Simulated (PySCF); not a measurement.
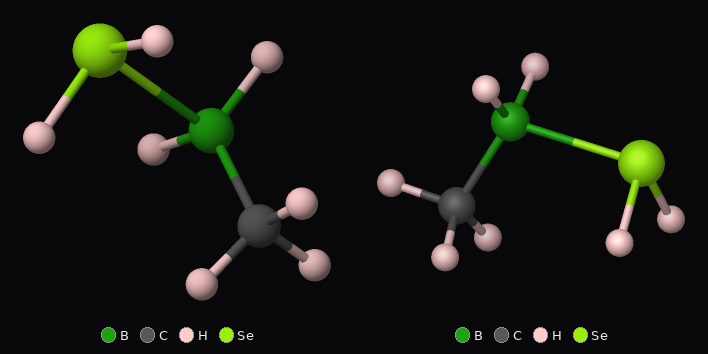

The picture comes from a calculation with PySCF.

The same structure drawn twice, from different directions.

Describe the molecule.

Formula CH₇BSe. The point group is Cs. Coordination: 1 B tetrahedral; 1 C tetrahedral; 1 Se trigonal pyramidal.

Time and hardware: the PBE0-D4/def2-TZVP run behind this (10 atoms in its input) took 3.6 min of wall time on 4 threads of AMD EPYC 7R43. The host was shared with other jobs.
